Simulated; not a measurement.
# puckered PAs monolayer: gap against applied field, fitted and tested on a withheld row

System: puckered PAs monolayer, 2 P and 2 As in the cell. Cell as run: a = 4.387, b = 3.521, c = 20.469 Å, angles 90.0, 90.0, 90.0°, 4 atoms. From the study “Puckered PAs monolayer in a perpendicular field”.

Method: plane-wave DFT, PBE-D3(BJ), built-in PAW; response to a field along the normal, atoms held. The program's warnings: xc potential rough in thin density. Semilocal functionals give gaps that are too small, and excitons are not included. The field series itself is without spin-orbit coupling.

The smaller of the gaps on the path and on the k-mesh, counted as 0 under 0.03 eV.

Results; the value marked ? is withheld:

| applied field (V/Å) | gap (eV) |
| --- | --- |
| -0.05 | 0.5737 |
| 0 | 0.5738 |
| 0.05 | ? |
| 0.1 | 0.5734 |
| 0.2 | 0.5719 |
| 0.3 | 0.5695 |

Choose a law, fit it, and give the withheld gap (applied field = 0.05 V/Å).

**Law.** A field shifts band edges to first order where they sit on different layers and to second order through mixing, so the gap is fitted as a parabola in the field. In symbols, E_g = c0 + c1 F + c2 F², with gap in eV.

**Fit.** Least squares on 5 rows gives c0 = 0.573828, c1 = 3.1879e-4 and c2 = -0.049215.

```csv
applied field (V/Å),computed,fit,computed − fit
-0.05,0.5737,0.57369,0.00001
0,0.5738,0.57383,-0.00003
0.1,0.5734,0.57337,0.00003
0.2,0.5719,0.57192,-0.00002
0.3,0.5695,0.56949,0.00001
```

The linear term is 3.2e-4 eV per V/Å and the quadratic one -0.0492 eV per (V/Å)².

**Prediction.** At applied field = 0.05 V/Å the law predicts 0.57372 eV. The computed value is 0.5737 eV, within one unit of its last digit of the prediction. The row lies between fitted rows, so this is an interpolation. The miss is of the size of the rounding of the printed values.

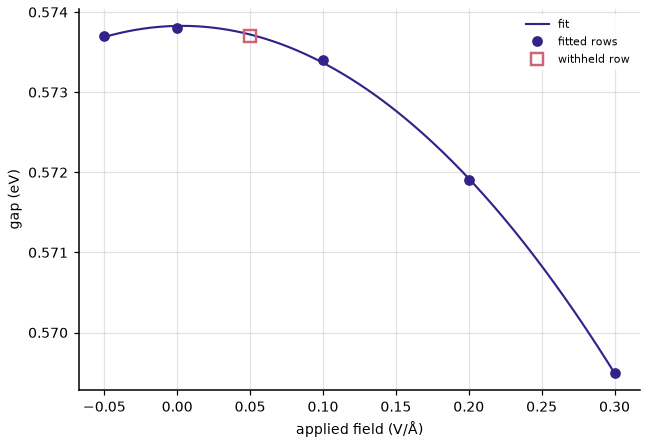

The rows, the fitted law and the withheld row.

Measured cost of this study's runs, whether or not they are used above (PBE-D3(BJ), AsP, 4 atoms, k-mesh 10×12×1, cutoff 420 eV), all on 2 threads of Intel Xeon Platinum 8375C at 2.90GHz (Ice Lake), shared host:

| run | runs | wall time |
| --- | --- | --- |
| SCF, bands and DOS | 2 | 59 to 66 s each |
| SCF and bands | 4 | 30 to 39 s each |

[Logs are printed without paths, hosts, clocks, repeated set-up lines and the standing remarks that a program may print on its own settings, such as how far it seeks lower states.]

[Hosts, paths, dates, database ids (printed as entryN), source tags and the programs' standing remarks are cut or masked in the printed files.]

[Maps of the electrostatic potential energy from the program leave out the sawtooth potential of an applied field or a dipole correction, so their vacuum need not be flat; planar profiles and work functions include it.]
